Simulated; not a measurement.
C3H7NS: several calculations on one system

Part 1: Relaxation

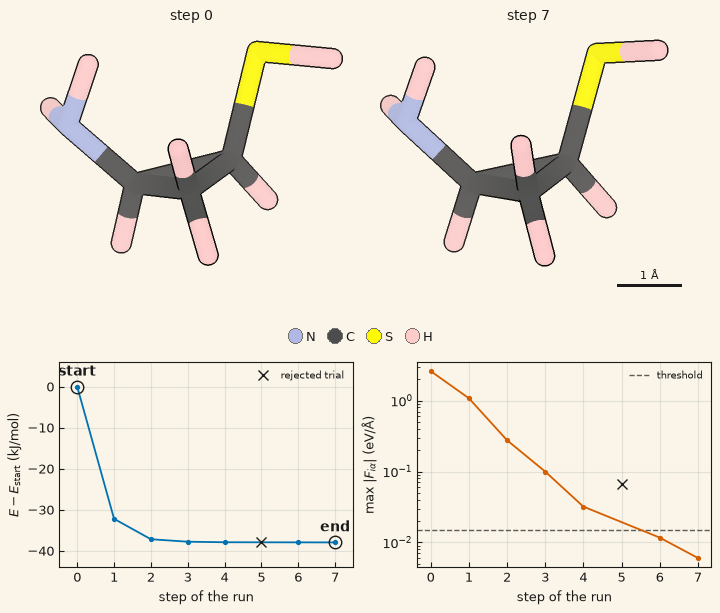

First and last geometry of a relaxation of C3H7NS, with the history of the run. The picture is a stick view, seen at a tilt.

The run was meant to prepare an end point of a later path (inversion) calculation, from a guessed geometry; whether the relaxed structure still is that end point isn't judged here.

Method: RKS B3LYP/def2-SVP. (no spin polarisation; force threshold 0.015 eV/Å; at most 40 steps)

Did the run converge, and what did it change?

It converged. After 6 accepted moves (7 points after the start) the energy has fallen by 37.9 kJ/mol. Largest force component: 2.6 eV/Å at the start, 0.006 eV/Å at the end. The line search rejected the trial step at point 5 of the run, counted from 0. An H atom moves most after the best rigid fit: 0.28 Å. Largest moves by element: H 0.28 Å, S 0.14 Å, C 0.07 Å, N 0.06 Å. Among the contacts that change: C–H 1.025 → 1.095 Å, H–N 1.090 → 1.020 Å, C–S 1.759 → 1.802 Å, C–H 1.129 → 1.094 Å. Bond angles that change, for instance: C–C–H 123.3° → 117.0°, H–N–H 100.2° → 106.4°, H–C–H 108.9° → 114.2°. The run took 21 s on 2 threads of Arm Neoverse V2, with other jobs on the host, peak memory 0.25 GiB.

| step | E − E(0), kJ/mol | largest force component, eV/Å | note |
| --- | --- | --- | --- |
| 0 | 0.00 | 2.6067 |  |
| 1 | -32.19 | 1.0806 |  |
| 2 | -37.16 | 0.2763 |  |
| 3 | -37.76 | 0.0998 |  |
| 4 | -37.89 | 0.0320 |  |
| 5 | -37.89 | 0.0669 | rejected |
| 6 | -37.92 | 0.0117 |  |
| 7 | -37.93 | 0.0060 |  |

Part 2: Relaxation

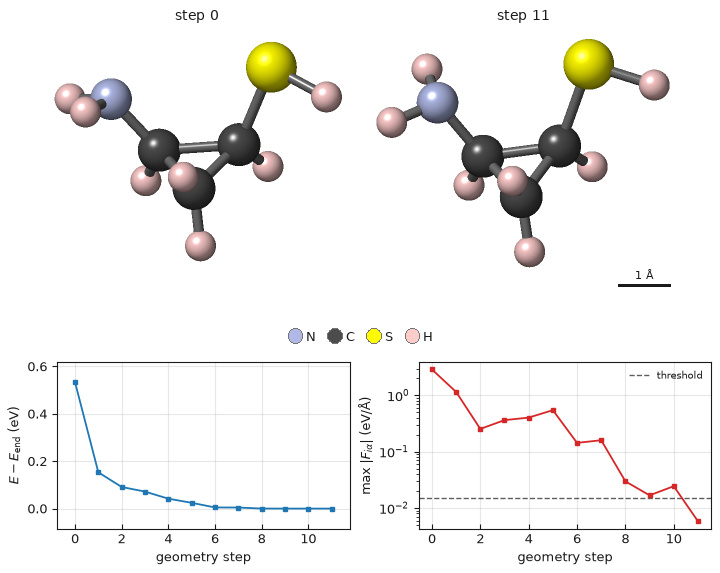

First and last geometry of a relaxation of C₃H₇NS, with the history of the run. Style: ball-and-stick. Shown at a tilt.

The run was meant to prepare an end point of a later path (inversion) calculation, from a guessed geometry; whether the relaxed structure still is that end point isn't judged here.

Theory: RKS B3LYP/def2-SVP.

Input file:
```yaml
crystal:
  periodic: [false, false, false]
  atoms:
    - { symbol: "N", position_ang: [-1.6697, -0.4295, 0.4875] }
    - { symbol: C, position_ang: [-0.3173, -0.7892, 0.3358] }
    - { symbol: C, position_ang: [0.7217, 0.1155, 0.8732] }
    - { symbol: C, position_ang: [0.7057, -0.0612, -0.605] }
    - { symbol: S, position_ang: [0.1053, 1.2458, -1.6175] }
    - { symbol: H, position_ang: [-1.81181, 0.15169, 1.39864] }
    - { symbol: H, position_ang: [-2.25757, -1.23358, 0.69258] }
    - { symbol: H, position_ang: [-0.1113, -1.8376, 0.4586] }
    - { symbol: H, position_ang: [0.4569, 1.0711, 1.3765] }
    - { symbol: H, position_ang: [1.5961, -0.3521, 1.4128] }
    - { symbol: H, position_ang: [1.3778, -0.6897, -1.0555] }
    - { symbol: H, position_ang: [1.2904, 1.9171, -1.6559] }
basis:
  gaussian: { orbitals: def2-SVP }
hamiltonian:
  xc: b3lyp
relax:
  f_tol: 0.015
  max_steps: 40
```

Launched with:
```bash
dft run input.yaml --threads 2 --pin off --max-ram 3072MiB --backend cpu --events-out ev --progress --plain --runs-dir out
```

Read the history and describe the run.

Answer. It converged. The atom that moves furthest after the best rigid fit is H7 (0.84 Å). By element the largest moves are H 0.84 Å, N 0.22 Å, S 0.19 Å, C 0.18 Å. Near-neighbour distances that change, for instance: N1–H6 1.090 → 1.020 Å, C4–H11 1.025 → 1.094 Å, C2–C4 1.569 → 1.513 Å, C4–S5 1.759 → 1.808 Å. Bond angles that change, for instance: H6–N1–H7 100.2° → 107.3°, C4–C3–H9 123.3° → 116.2°, N1–C2–C4 124.9° → 118.2°. Among other motions, torsion angles change about N1–C2 by about 50°. After 11 geometry steps the energy has fallen by 0.534 eV. The largest force component goes from 2.9 to 0.0058 eV/Å.

```
step  E − E(0), eV  largest force component, eV/Å
   0        0.0000                         2.8883
   1       -0.3807                         1.1524
   2       -0.4425                         0.2541
   3       -0.4621                         0.3640
   4       -0.4919                         0.4035
   5       -0.5094                         0.5475
   6       -0.5289                         0.1436
   7       -0.5293                         0.1600
   8       -0.5336                         0.0298
   9       -0.5337                         0.0168
  10       -0.5338                         0.0244
  11       -0.5338                         0.0058
```

Part 3: Path

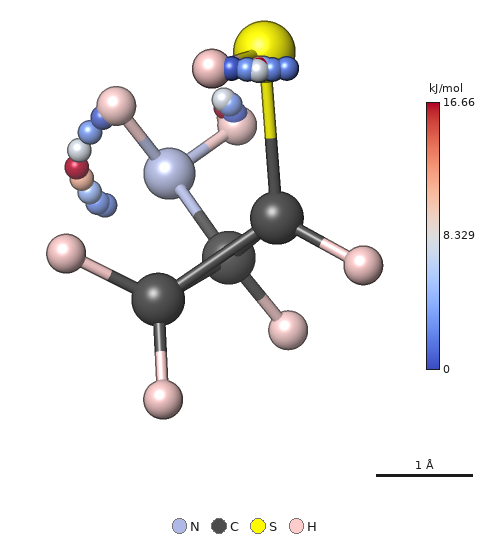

NEB run on C₃H₇NS. Images are numbered from 0 (start) to 8 (end). The start is drawn whole; smaller spheres mark the moving atoms (H) in the later images, joined by lines and coloured by the energy of the image relative to the start. A ball-and-stick model, seen from a free direction.

Theory: RKS B3LYP/def2-SVP.

Input file:
```yaml
crystal:
  periodic: [false, false, false]
  atoms:
    - { symbol: "N", position_ang: [-1.682714, -0.37501, 0.458387] }
    - { symbol: C, position_ang: [-0.31043, -0.769742, 0.343258] }
    - { symbol: C, position_ang: [0.774656, 0.103673, 0.886804] }
    - { symbol: C, position_ang: [0.708928, -0.132819, -0.611277] }
    - { symbol: S, position_ang: [0.129174, 1.160971, -1.723256] }
    - { symbol: H, position_ang: [-1.782315, 0.629128, 0.308782] }
    - { symbol: H, position_ang: [-2.243634, -0.830746, -0.263191] }
    - { symbol: H, position_ang: [-0.177005, -1.849265, 0.47959] }
    - { symbol: H, position_ang: [0.480904, 1.095221, 1.246081] }
    - { symbol: H, position_ang: [1.602256, -0.348009, 1.4423] }
    - { symbol: H, position_ang: [1.46216, -0.798411, -1.045785] }
    - { symbol: H, position_ang: [1.11482, 2.059911, -1.487592] }
basis:
  gaussian: { orbitals: def2-SVP }
hamiltonian:
  xc: b3lyp
neb:
  order_check: false
  images: 7
  f_tol: 0.03
  max_iterations: 60
  initial_path: idpp
  final_atoms:
    - { symbol: "N", position_ang: [-1.6583777, -0.13325036, 0.2414422] }
    - { symbol: C, position_ang: [-0.32769917, -0.66691693, 0.27957343] }
    - { symbol: C, position_ang: [0.75129165, 0.17093895, 0.91861508] }
    - { symbol: C, position_ang: [0.73168805, -0.01162907, -0.57977007] }
    - { symbol: S, position_ang: [0.21656759, 1.32626793, -1.68211567] }
    - { symbol: H, position_ang: [-2.12570532, -0.24702707, 1.14049077] }
    - { symbol: H, position_ang: [-2.22610704, -0.61038487, -0.45841493] }
    - { symbol: H, position_ang: [-0.20603746, -1.75754457, 0.38790533] }
    - { symbol: H, position_ang: [0.44367846, 1.15218705, 1.2899458] }
    - { symbol: H, position_ang: [1.53282201, -0.32966233, 1.49833109] }
    - { symbol: H, position_ang: [1.47272302, -0.68564182, -1.01977756] }
    - { symbol: H, position_ang: [1.4719559, 1.73756509, -1.98212447] }
```

Command:
```bash
dft run input.yaml --threads 2 --pin off --max-ram 3072MiB --backend cpu --events-out ev --progress --plain --runs-dir out
```

Q: Describe the path and its energy.

A: The motion is an umbrella inversion at the N atom. No bond forms or breaks between the ends. Bond angles that change up to the highest image, for instance: H–N–H 106.4° → 117.9°, C–N–H 110.3° → 121.0°. Forward barrier 16.7 kJ/mol, backward barrier 14.5 kJ/mol, with image 4 at the top; the reaction energy is +2.2 kJ/mol. The band converged in 8 iterations, with a climbing image at the top.
